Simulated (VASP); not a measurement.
# How plane-wave cutoff and k-mesh change a VASP run on TiTe2

How sensitive are energy, pressure and forces of TiTe2 to the plane-wave cutoff and k-mesh? The atoms are off their equilibrium sites, so that forces can be compared too. The series runs use PBEsol. The plane-wave cutoff tried: ENCUT = 160; ENCUT = 210; ENCUT = 250; ENCUT = 270; ENCUT = 320; ENCUT = 360; ENCUT = 440; ENCUT = 550. The k-mesh tried: 2 2 1; 3 3 2; 4 4 2; 5 5 3; 6 6 3; 8 8 4; 10 10 5; 13 13 7. The atoms of the start are displaced at random from the sites of a P-3m1 cell.

Calculated with VASP 6.6.1; PBEsol, no spin polarisation; plane waves and PAW (Ti_sv, Te).

### Step 1. The starting structure

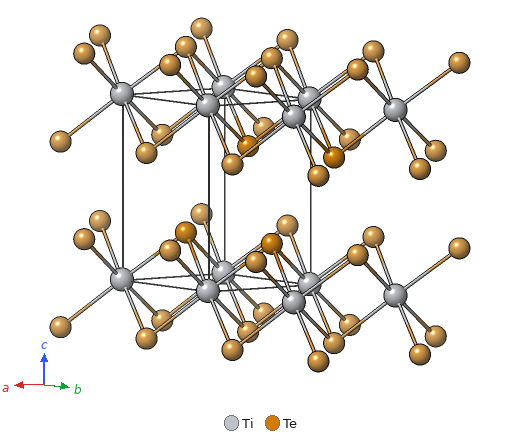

Start, viewed from a free direction; titanium light grey, tellurium orange. 1×2×1 cells are drawn. Some periodic images of atoms are drawn too.

### Step 2. Plane-wave cutoff: ENCUT = 160

The basis grows with ENCUT, and energy and stress both move with it. PBEsol restores the gradient expansion of exchange and is tuned for the cells of solids.

INCAR reads:

```
SYSTEM = TiTe2
PREC = Accurate
ENCUT = 160
EDIFF = 1E-06
NELM = 100
ISMEAR = -1
SIGMA = 0.05
LREAL = .FALSE.
ALGO = Normal
GGA = PS
NBANDS = 18
LASPH = .TRUE.
LORBIT = 11
LWAVE = .FALSE.
LCHARG = .FALSE.
KPAR = 4
ISIF = 2
```

POSCAR reads:

```
TiTe2
1.0
    3.7770000000      0.0000000000      0.0000000000
   -1.8885000000      3.2709779501      0.0000000000
    0.0000000000      0.0000000000      6.4980000000
Ti Te
1 2
Direct
    0.0055000000     -0.0059230000      0.0047060000
    0.6673940000      0.3380020000      0.2672440000
    0.3320790000      0.6664810000      0.7396000000
```

KPOINTS reads:

```
Automatic mesh
0
Gamma
6 6 3
0 0 0
```

Potentials, in the order of the species: Ti_sv and Te (PBE family, release 64).

The run is started by

```console
mpirun -np 4 vasp_std
```

What it wrote:

```text
[banner, memory and clock lines left out]
running    4 mpi-ranks, on    1 nodes
 distrk:  each k-point on    1 cores,    4 groups
 distr:  one band on    1 cores,    1 groups

 POSCAR found type information on POSCAR TiTe
 POSCAR found :  2 types and       3 ions
|                                                                             |
|               ----> ADVICE to this user running VASP <----                  |
|                                                                             |
|     You enforced a specific xc type in the INCAR file but a different       |
|     [... a line on the potential file left out ...]
|     I HOPE YOU KNOW WHAT YOU ARE DOING!                                     |
|                                                                             |

 LDA part: xc-table for (Slater+PW92), standard interpolation
 POSCAR, INCAR and KPOINTS ok, starting setup
 FFT: planning ... GRIDC
 FFT: planning ... GRID_SOFT
 FFT: planning ... GRID
 WAVECAR not read
 entering main loop
       N       E                     dE             d eps       ncg     rms          rms(c)
DAV:   1     0.576318835606E+02    0.57632E+02   -0.61801E+03  2480   0.545E+02
DAV:   2    -0.181753513132E+02   -0.75807E+02   -0.74479E+02  2588   0.163E+02
DAV:   3    -0.211630568179E+02   -0.29877E+01   -0.29583E+01  2658   0.320E+01
DAV:   4    -0.212078841047E+02   -0.44827E-01   -0.44807E-01  2694   0.400E+00
DAV:   5    -0.212089856611E+02   -0.11016E-02   -0.11015E-02  2688   0.546E-01    0.176E+01
DAV:   6    -0.191162358504E+02    0.20927E+01   -0.42036E+01  2086   0.358E+01    0.145E+01
DAV:   7    -0.175899945855E+02    0.15262E+01   -0.30564E+01  2070   0.242E+01    0.907E+00
DAV:   8    -0.170948204278E+02    0.49517E+00   -0.29646E+00  2118   0.105E+01    0.220E+00
DAV:   9    -0.171076559925E+02   -0.12836E-01   -0.12006E-01  2598   0.205E+00    0.152E+00
DAV:  10    -0.170919416731E+02    0.15714E-01   -0.21451E-01  2136   0.250E+00    0.889E-01
DAV:  11    -0.170888554888E+02    0.30862E-02   -0.28475E-02  2118   0.920E-01    0.683E-01
DAV:  12    -0.170887002358E+02    0.15525E-03   -0.29750E-03  2238   0.305E-01    0.172E-01
DAV:  13    -0.170886803172E+02    0.19919E-04   -0.57916E-05  2508   0.374E-02    0.809E-02
DAV:  14    -0.170886385499E+02    0.41767E-04   -0.14837E-04  2156   0.704E-02    0.131E-02
DAV:  15    -0.170886379867E+02    0.56322E-06   -0.44732E-06  2562   0.106E-02
   1 F= -.17088638E+02 E0= -.17082386E+02  d E =-.125040E-01
```

Run time: 2.8 s. Hardware: 4 MPI ranks of AMD EPYC 9R45, shared host; peak memory 0.42 GiB; 9.2 s of CPU time.

Lines that name or quote the potential files are left out of all logs, and their timing lines are given in words.

Parts of OUTCAR (step 2):

```text
ion  position               nearest neighbor table
   1  0.005  0.994  0.005-   2 2.74   3 2.75   2 2.76   3 2.79   3 2.80   2 2.81
   2  0.667  0.338  0.267-   1 2.74   1 2.76   1 2.81
   3  0.332  0.666  0.740-   1 2.75   1 2.79   1 2.80

  LATTYP: Found a hexagonal cell.
 ALAT       =     3.7770000000
 C/A-ratio  =     1.7204130262

 Subroutine GETGRP returns: Found  1 space group operations
 (whereof  1 operations were pure point group operations)

The static configuration has the point symmetry C_1 .

 Found     56 irreducible k-points:

   k-points           NKPTS =     56   k-points in BZ     NKDIM =     56   number of bands    NBANDS=     18

   dimension x,y,z NGX =    16 NGY =   16 NGZ =   28
   dimension x,y,z NGXF=    32 NGYF=   32 NGZF=   56

   ENCUT  =  160.0 eV  11.76 Ry    3.43 a.u.   3.90  3.90  6.70*2*pi/ulx,y,z

   NELECT =      24.0000    total number of electrons

 k-points in reciprocal lattice and weights: Automatic mesh
   0.00000000  0.00000000  0.00000000       0.009
   0.16666667  0.00000000  0.00000000       0.019
   0.00000000  0.16666667  0.00000000       0.019
  -0.16666667  0.16666667  0.00000000       0.019
   0.33333333  0.00000000  0.00000000       0.019
   0.00000000  0.33333333  0.00000000       0.019
  -0.33333333  0.33333333  0.00000000       0.019
   0.50000000  0.00000000  0.00000000       0.009
   0.00000000  0.50000000  0.00000000       0.009
[...]
0.33333333  0.33333333  0.33333333       0.019
  -0.33333333 -0.33333333  0.33333333       0.019

 average (electrostatic) potential at core
       1 -76.2799       2 -87.1990       3 -87.1954

 E-fermi :   6.7433

 k-point     1 :       0.0000    0.0000    0.0000
  band No.  band energies     occupation
    ...
      5      -5.5724      2.00000
      6      -4.1919      2.00000
      7       1.7132      2.00000
      8       5.0115      2.00000
      9       5.0208      2.00000
     10       6.9522      0.03019
     11       6.9552      0.02849
     12       7.0817      0.00230
     13       7.3204      0.00002
     14       7.8268      0.00000
    ...

 k-point     2 :       0.1667    0.0000    0.0000
  band No.  band energies     occupation
    ...
      7       2.0643      2.00000
      8       4.3736      2.00000
      9       5.0617      2.00000
     10       5.5622      2.00000
     11       6.4187      1.99697
     12       6.8516      0.20565
     13       7.0407      0.00522
     14       7.7898      0.00000
     15       8.0248      0.00000
     16       9.4997      0.00000
    ...

 k-point     3 :       0.0000    0.1667    0.0000
  band No.  band energies     occupation
    ...
      7       2.0641      2.00000
      8       4.3751      2.00000
      9       5.0700      2.00000
     10       5.5491      2.00000
     11       6.4170      1.99707
     12       6.8560      0.19006
     13       7.0427      0.00501
     14       7.7869      0.00000
     15       8.0373      0.00000
     16       9.5133      0.00000
    ...

  Total      -18.4875560    -18.4265770    -18.7379349      0.0099432     -0.0948898      0.0052088
  in kB     -368.9655149   -367.7485248   -373.9624522      0.1984421     -1.8937638      0.1039540
  external PRESSURE =    -370.2254973 kB  Pullay stress =       0.0000000 kB

  energy-cutoff  :      160.00
  volume of cell :       80.28
      direct lattice vectors                 reciprocal lattice vectors
     3.777000000  0.000000000  0.000000000     0.264760392  0.152859484  0.000000000
    -1.888500000  3.270977950  0.000000000     0.000000000  0.305718967  0.000000000
     0.000000000  0.000000000  6.498000000     0.000000000  0.000000000  0.153893506

 POSITION                                       TOTAL-FORCE (eV/Angst)
 -----------------------------------------------------------------------------------
     -1.85654      3.25160      0.03058        -0.216194      0.159892     -0.097948
      1.88243      1.10560      1.73655         0.110281     -0.114823     -0.031893
     -0.00439      2.18004      4.80592         0.105914     -0.045069      0.129841
 -----------------------------------------------------------------------------------
    total drift:                               -0.001699      0.000916      0.002143

  FREE ENERGIE OF THE ION-ELECTRON SYSTEM (eV)
  ---------------------------------------------------
  free  energy   TOTEN  =       -17.0886379867 eV

  energy  without entropy=      -17.0761339950  energy(sigma->0) =      -17.08238599

 total charge
# of ion       s       p       d       tot
------------------------------------------
    1        2.079   6.180   2.053  10.313
    2        1.389   2.055   0.037   3.481
    3        1.389   2.048   0.036   3.473
--------------------------------------------------
tot          4.857  10.283   2.126  17.267

[... 3 further parts left out ...]
```

This run has no spin polarisation, although Ti can carry a moment. The k-mesh is coarse for a metal. The PAW data sets were made with PBE, which is usual practice but a small mismatch for other functionals.

This step gave:

| Item | Value |
| --- | --- |
| SCF cycles | 15 |
| electrons | 24 |
| bands | 18 |
| irreducible k-points | 56 |
| symmetry operations | 1 |
| free energy (TOTEN) | -17.09 eV |
| energy at zero smearing | -17.08 eV |
| Fermi energy | 6.743 eV |
| pressure | -37.02 GPa |
| metallic | yes |

The series starts at -5.6941 eV an atom and -37.02 GPa, after 15 cycles in 2.8 s.

### Step 3. Plane-wave cutoff: ENCUT = 210

INCAR, as its differences from that of step 2:

```diff
@@ -2,3 +2,3 @@
 PREC = Accurate
-ENCUT = 160
+ENCUT = 210
 EDIFF = 1E-06
```

POSCAR is that of step 2.

KPOINTS is that of step 2.

The run is started by

```console
mpirun -np 4 vasp_std
```

What it wrote:

```text
[banner, memory and clock lines left out]
running    4 mpi-ranks, on    1 nodes
[...]
[... a notice as in an earlier step ...]

 LDA part: xc-table for (Slater+PW92), standard interpolation
 POSCAR, INCAR and KPOINTS ok, starting setup
[...]
entering main loop
       N       E                     dE             d eps       ncg     rms          rms(c)
DAV:   1     0.919225134342E+02    0.91923E+02   -0.68573E+03  2232   0.670E+02
DAV:   2    -0.138989138036E+02   -0.10582E+03   -0.10347E+03  2454   0.207E+02
DAV:   3    -0.199354019386E+02   -0.60365E+01   -0.59837E+01  2744   0.491E+01
DAV:   4    -0.200642601854E+02   -0.12886E+00   -0.12867E+00  2668   0.711E+00
[...]
DAV:  15    -0.174826660404E+02    0.31583E-05   -0.36485E-06  1946   0.130E-02    0.332E-02
DAV:  16    -0.174826631966E+02    0.28438E-05   -0.97702E-06  2440   0.199E-02    0.294E-03
DAV:  17    -0.174826632853E+02   -0.88665E-07   -0.20265E-07  1176   0.286E-03
   1 F= -.17482663E+02 E0= -.17476974E+02  d E =-.113792E-01
```

The job ended after 3.8 s (4 MPI ranks; peak memory 0.49 GiB; 14 s of CPU time).

OUTCAR, selected parts (step 3):

```text
  Total       -4.1364711     -4.0613467     -4.4820400      0.0138503     -0.1013311      0.0058141
  in kB      -82.5536486    -81.0543521    -89.4503404      0.2764166     -2.0223151      0.1160344
  external PRESSURE =     -84.3527804 kB  Pullay stress =       0.0000000 kB

 POSITION                                       TOTAL-FORCE (eV/Angst)
 -----------------------------------------------------------------------------------
     -1.85654      3.25160      0.03058        -0.197504      0.146352     -0.100684
      1.88243      1.10560      1.73655         0.101156     -0.108258     -0.128205
     -0.00439      2.18004      4.80592         0.096348     -0.038094      0.228889
 -----------------------------------------------------------------------------------
    total drift:                               -0.000940      0.000538     -0.001294

  FREE ENERGIE OF THE ION-ELECTRON SYSTEM (eV)
  ---------------------------------------------------
  free  energy   TOTEN  =       -17.4826632853 eV

  energy  without entropy=      -17.4712840859  energy(sigma->0) =      -17.47697369

[... 1 part as in an earlier step ...]

[... 2 further parts left out ...]
[key lines of the parts left out:]
E-fermi :   6.6836
```

Against the run before the energy moves by -131.53 meV an atom and the pressure by +28.59 GPa, after 17 cycles in 3.8 s.

### Step 4. Plane-wave cutoff: ENCUT = 250

INCAR, as its differences from that of step 3:

```diff
@@ -2,3 +2,3 @@
 PREC = Accurate
-ENCUT = 210
+ENCUT = 250
 EDIFF = 1E-06
```

POSCAR is that of step 3.

KPOINTS is that of step 3.

The run is started by

```console
mpirun -np 4 vasp_std
```

What it wrote:

```text
[... set-up lines as in an earlier step ...]
 entering main loop
       N       E                     dE             d eps       ncg     rms          rms(c)
DAV:   1     0.115306684628E+03    0.11531E+03   -0.74098E+03  2128   0.758E+02
DAV:   2    -0.116973501297E+02   -0.12700E+03   -0.12416E+03  2424   0.231E+02
DAV:   3    -0.196803403934E+02   -0.79830E+01   -0.79182E+01  2714   0.599E+01
DAV:   4    -0.199124504020E+02   -0.23211E+00   -0.23170E+00  2774   0.991E+00
[...]
DAV:  15    -0.175020677208E+02    0.38568E-05   -0.49080E-06  2172   0.161E-02    0.362E-02
DAV:  16    -0.175020647161E+02    0.30047E-05   -0.88668E-06  2466   0.203E-02    0.573E-03
DAV:  17    -0.175020647889E+02   -0.72775E-07   -0.30431E-07  1214   0.357E-03
   1 F= -.17502065E+02 E0= -.17496373E+02  d E =-.113842E-01
```

Wall time 5 s (4 MPI ranks); peak memory 0.49 GiB.

Parts of OUTCAR (step 4):

```text
  Total       -1.7598086     -1.6815424     -1.8058408      0.0136629     -0.1048671      0.0055561
  in kB      -35.1213904    -33.5593936    -36.0400794      0.2726776     -2.0928854      0.1108865
  external PRESSURE =     -34.9069545 kB  Pullay stress =       0.0000000 kB

 POSITION                                       TOTAL-FORCE (eV/Angst)
 -----------------------------------------------------------------------------------
     -1.85654      3.25160      0.03058        -0.188468      0.140038     -0.099508
      1.88243      1.10560      1.73655         0.096647     -0.104784     -0.161935
     -0.00439      2.18004      4.80592         0.091821     -0.035253      0.261443
 -----------------------------------------------------------------------------------
    total drift:                                0.000854     -0.000481      0.000114

  FREE ENERGIE OF THE ION-ELECTRON SYSTEM (eV)
  ---------------------------------------------------
  free  energy   TOTEN  =       -17.5020647889 eV

  energy  without entropy=      -17.4906805825  energy(sigma->0) =      -17.49637269

[... 1 part as in an earlier step ...]

[... 2 further parts left out ...]
[key lines of the parts left out:]
E-fermi :   6.6857
```

Against the run before the energy moves by -6.47 meV an atom and the pressure by +4.94 GPa, after 17 cycles in 5 s.

### Step 5. Plane-wave cutoff: ENCUT = 270

INCAR, as its differences from that of step 4:

```diff
@@ -2,3 +2,3 @@
 PREC = Accurate
-ENCUT = 250
+ENCUT = 270
 EDIFF = 1E-06
```

POSCAR is that of step 4.

KPOINTS is that of step 4.

The run is started by

```console
mpirun -np 4 vasp_std
```

What it wrote:

```text
[... set-up lines as in an earlier step ...]
 entering main loop
       N       E                     dE             d eps       ncg     rms          rms(c)
DAV:   1     0.121604303580E+03    0.12160E+03   -0.76753E+03  2088   0.801E+02
DAV:   2    -0.105428197591E+02   -0.13215E+03   -0.12903E+03  2344   0.241E+02
DAV:   3    -0.196755569658E+02   -0.91327E+01   -0.90670E+01  2862   0.637E+01
DAV:   4    -0.198994353922E+02   -0.22388E+00   -0.22350E+00  2676   0.977E+00
[...]
DAV:  15    -0.175044756693E+02    0.49099E-05   -0.86624E-06  2286   0.216E-02    0.303E-02
DAV:  16    -0.175044736775E+02    0.19917E-05   -0.64438E-06  2532   0.172E-02    0.388E-03
DAV:  17    -0.175044737622E+02   -0.84631E-07   -0.21146E-07  1204   0.301E-03
   1 F= -.17504474E+02 E0= -.17498747E+02  d E =-.114534E-01
```

The job ended after 5.2 s (4 MPI ranks; peak memory 0.52 GiB; 19 s of CPU time).

OUTCAR, selected parts (step 5):

```text
  Total       -1.4385465     -1.3595871     -1.4714618      0.0137770     -0.1050506      0.0054253
  in kB      -28.7098016    -27.1339681    -29.3667088      0.2749538     -2.0965476      0.1082761
  external PRESSURE =     -28.4034928 kB  Pullay stress =       0.0000000 kB

 POSITION                                       TOTAL-FORCE (eV/Angst)
 -----------------------------------------------------------------------------------
     -1.85654      3.25160      0.03058        -0.187934      0.139657     -0.099379
      1.88243      1.10560      1.73655         0.096367     -0.104541     -0.161939
     -0.00439      2.18004      4.80592         0.091567     -0.035116      0.261318
 -----------------------------------------------------------------------------------
    total drift:                                0.000844     -0.000473      0.000109

  FREE ENERGIE OF THE ION-ELECTRON SYSTEM (eV)
  ---------------------------------------------------
  free  energy   TOTEN  =       -17.5044737622 eV

  energy  without entropy=      -17.4930203268  energy(sigma->0) =      -17.49874704

[... 1 part as in an earlier step ...]

[... 2 further parts left out ...]
[key lines of the parts left out:]
E-fermi :   6.6857
```

Against the run before the energy moves by -0.79 meV an atom and the pressure by +0.65 GPa, after 17 cycles in 5.2 s.

### Step 6. Plane-wave cutoff: ENCUT = 320

INCAR, as its differences from that of step 5:

```diff
@@ -2,3 +2,3 @@
 PREC = Accurate
-ENCUT = 270
+ENCUT = 320
 EDIFF = 1E-06
```

POSCAR is that of step 5.

KPOINTS is that of step 5.

The run is started by

```console
mpirun -np 4 vasp_std
```

What it wrote:

```text
[... set-up lines as in an earlier step ...]
 entering main loop
       N       E                     dE             d eps       ncg     rms          rms(c)
DAV:   1     0.139049978338E+03    0.13905E+03   -0.83467E+03  2040   0.893E+02
DAV:   2    -0.797148604843E+01   -0.14702E+03   -0.14379E+03  2312   0.260E+02
DAV:   3    -0.195593239519E+02   -0.11588E+02   -0.11350E+02  2972   0.722E+01
DAV:   4    -0.198941292623E+02   -0.33481E+00   -0.33363E+00  2646   0.114E+01
[...]
DAV:  15    -0.175063111219E+02    0.52778E-05   -0.11000E-05  2428   0.248E-02    0.275E-02
DAV:  16    -0.175063094808E+02    0.16411E-05   -0.49297E-06  2056   0.153E-02    0.378E-03
DAV:  17    -0.175063095093E+02   -0.28583E-07   -0.22921E-07  1202   0.339E-03
   1 F= -.17506310E+02 E0= -.17500594E+02  d E =-.114303E-01
```

Elapsed: 7 s, on 4 MPI ranks; peak memory 0.61 GiB; 26 s of CPU time.

OUTCAR, selected parts (step 6):

```text
  Total       -1.3242461     -1.2456428     -1.3479295      0.0135513     -0.1050076      0.0052324
  in kB      -26.4286501    -24.8599238    -26.9013119      0.2704493     -2.0956904      0.1044257
  external PRESSURE =     -26.0632953 kB  Pullay stress =       0.0000000 kB

 POSITION                                       TOTAL-FORCE (eV/Angst)
 -----------------------------------------------------------------------------------
     -1.85654      3.25160      0.03058        -0.188556      0.140008     -0.098856
      1.88243      1.10560      1.73655         0.096662     -0.104691     -0.162262
     -0.00439      2.18004      4.80592         0.091894     -0.035317      0.261118
 -----------------------------------------------------------------------------------
    total drift:                               -0.000233      0.000160      0.000080

  FREE ENERGIE OF THE ION-ELECTRON SYSTEM (eV)
  ---------------------------------------------------
  free  energy   TOTEN  =       -17.5063095093 eV

  energy  without entropy=      -17.4948791639  energy(sigma->0) =      -17.50059434

[... 1 part as in an earlier step ...]

[... 2 further parts left out ...]
[key lines of the parts left out:]
E-fermi :   6.6856
```

Against the run before the energy moves by -0.62 meV an atom and the pressure by +0.23 GPa, after 17 cycles in 7 s.

(Continued in part 2 of 3.)

[Lines on the potential files, build, host, timing and source positions are cut from VASP's logs without a mark.]

[Logs are printed without paths, hosts, clocks, repeated set-up lines and the standing remarks that a program may print on its own settings, such as how far it seeks lower states.]

[Hosts, paths, dates, database ids (printed as entryN), source tags and the programs' standing remarks are cut or masked in the printed files.]

[A measured line is paired with the nearest computed mode of its activity, which favours agreement.]

[In band tables of VASP the shares of atoms and orbitals are scaled to a sum of 1 inside the atoms' spheres.]
